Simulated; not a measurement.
A series of calculations on CH₆Ge

## 1. Relaxation

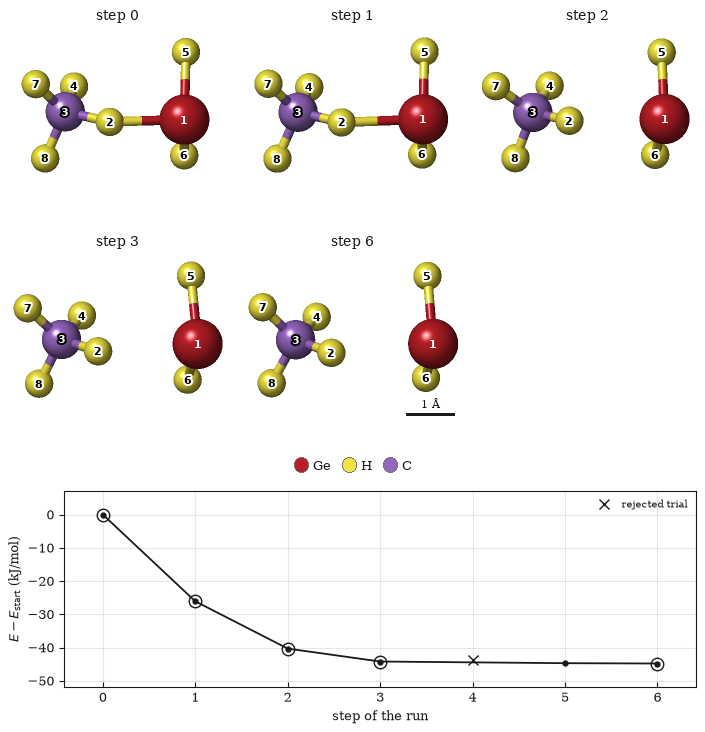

Frames of a relaxation of CH6Ge, marked on the history of the run. A ball-and-stick model, seen at a tilt.

The run was meant to prepare an end point of a later path (reaction) calculation, from a guessed geometry; whether the relaxed structure still is that end point isn't judged here.

All numbers below come from RKS PBE0-D4/def2-SVP. Settings: no spin polarisation; force threshold 0.03 eV/Å; at most 50 steps.

### What happens along the run?

H2 moves most after the best rigid fit: 0.36 Å. Largest moves by element: H 0.36 Å, Ge 0.31 Å, C 0.14 Å. Some distances before and after: Ge1–H2 1.593 → 2.218 Å, Ge1–C3 2.581 → 2.940 Å, H2–C3 1.174 → 1.114 Å, C3–H4 1.085 → 1.097 Å. Bonds break, among them: Ge1–H2 (1.59 → 2.22 Å). Among the angles between lasting bonds that change: H2–C3–H7 102.0° → 106.4°, H2–C3–H4 115.6° → 112.5°, H2–C3–H8 104.3° → 107.3°. After 5 accepted moves (6 points after the start) the energy has fallen by 44.8 kJ/mol. The largest force component goes from 1.7 to 0.0076 eV/Å. The line search rejected the trial step at point 4 of the run, counted from 0. From step 0 to 1: Ge1 moves most (0.08 Å), energy −26.1 kJ/mol. From step 1 to 2: H2 moves most (0.20 Å), energy −14.2 kJ/mol. From step 2 to 3: H8 moves most (0.14 Å), energy −3.89 kJ/mol. From step 3 to 6: H6 moves most (0.08 Å), energy −0.59 kJ/mol.

## 2. Relaxation

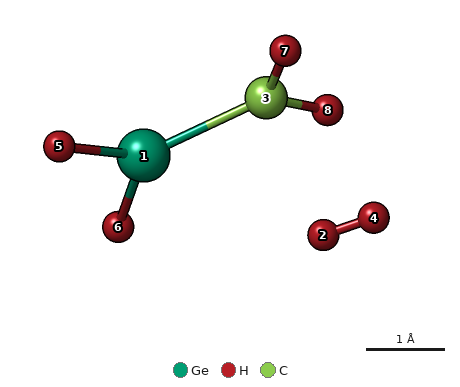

CH6Ge, before the relaxation. The picture is a ball-and-stick view, seen at a tilt.

The run was meant to prepare an end point of a later path (reaction) calculation, from a guessed geometry; whether the relaxed structure still is that end point isn't judged here.

Theory: RKS PBE0-D4/def2-SVP.

Input
```yaml
crystal:
  periodic: [false, false, false]
  atoms:
    - { symbol: Ge, position_ang: [-0.331679, 0.589734, 1.083122] }
    - { symbol: H, position_ang: [-0.737272, -0.591109, -1.455046] }
    - { symbol: C, position_ang: [0.845393, -0.144793, -0.011205] }
    - { symbol: H, position_ang: [-0.344197, -0.910968, -1.939501] }
    - { symbol: H, position_ang: [-1.103586, -0.226634, 2.120057] }
    - { symbol: H, position_ang: [-0.750957, 2.053537, 0.961647] }
    - { symbol: H, position_ang: [1.093341, -1.206729, 0.039538] }
    - { symbol: H, position_ang: [1.329057, 0.436963, -0.798514] }
basis:
  gaussian: { orbitals: def2-SVP }
hamiltonian:
  xc: pbe0
  dispersion: d4
relax:
  f_tol: 0.03
  max_steps: 50
```

Launched with:
```bash
dft run input.yaml --threads 2 --pin off --max-ram 3072MiB --backend cpu --events-out ev --progress --plain --runs-dir out
```

Q: What does the optimiser find from here?

A: After 6 geometry steps the energy has fallen by 49.0 kJ/mol. Largest force component: 2.3 eV/Å at the start, 0.026 eV/Å at the end. The largest move after the best rigid fit is that of H4, 1.02 Å. By element the largest moves are H 1.02 Å, C 0.27 Å, Ge 0.23 Å. Among the contacts that change: H2–H4 0.701 → 0.763 Å, Ge1–C3 1.767 → 1.772 Å.

Final geometry:

```xyz
8

Ge   -0.2962    0.6862    1.2866
H    -0.6283   -0.9359   -2.0840
C     0.9205   -0.0381    0.2209
H    -0.8995   -1.2135   -2.7408
H    -1.0388   -0.1188    2.3513
H    -0.6892    2.1597    1.2021
H     1.1894   -1.0947    0.2984
H     1.4422    0.5550   -0.5345
```

The end point in the same view:

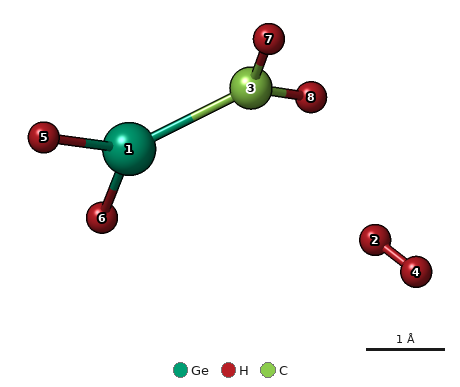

## 3. Path

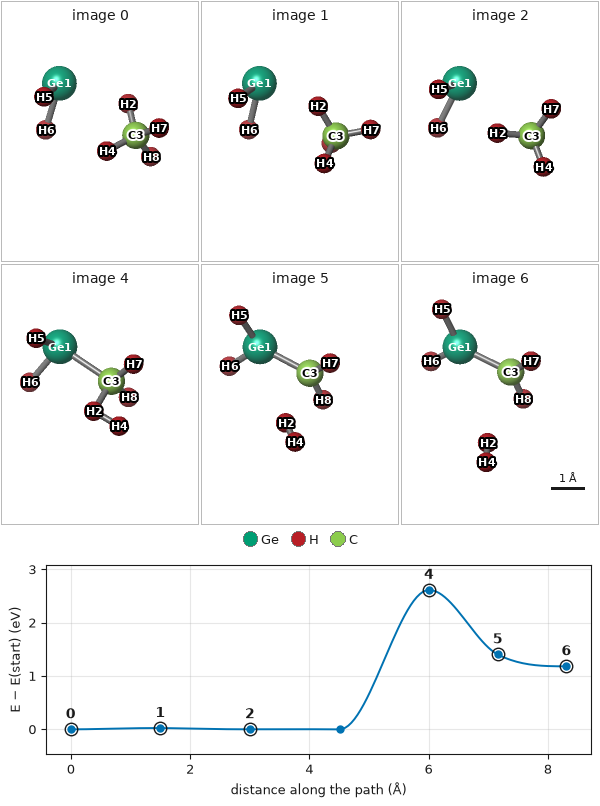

A search for the minimum-energy path of CH₆Ge, made up at the start of GeH₂ and CH4 by the nudged elastic band. Images are numbered from 0 (start) to 6 (end). A ball-and-stick model, seen from a free direction.

The calculation used RKS PBE0-D4/def2-SVP. Run with 5 movable images; climbing image; force threshold 0.05 eV/Å; iteration limit 60; starting path through a guess of the saddle point.

Q: Describe the mechanism and the energy profile.

A: The energy climbs by 2.62 eV to image 4 and then falls by 1.43 eV, so the end point sits at +1.18 eV. The path has more than one stage, and so few images may leave a stage unresolved. Breaking: C3–H4 (1.10 → 1.66 at the top → 3.67 Å), H2–C3 (1.11 → 1.26 at the top → 2.92 Å). Forming: Ge1–C3 (2.94 → 1.98 at the top → 1.77 Å), H2–H4 (1.84 → 0.93 at the top → 0.76 Å). The band converged in 16 iterations. The largest component of the band force went from 21 to 0.023 eV/Å. The climbing image converged on the top of the path. Its vibrational analysis gives one imaginary mode (1051i cm⁻¹), as a transition state must have.

Limits of the set-up: the start holds two separate molecules, 2.2 Å apart at their closest, whose relative position is a soft coordinate.

The run took 93 s on 2 threads of Arm Neoverse V2, with other jobs on the host, peak memory 0.14 GiB.
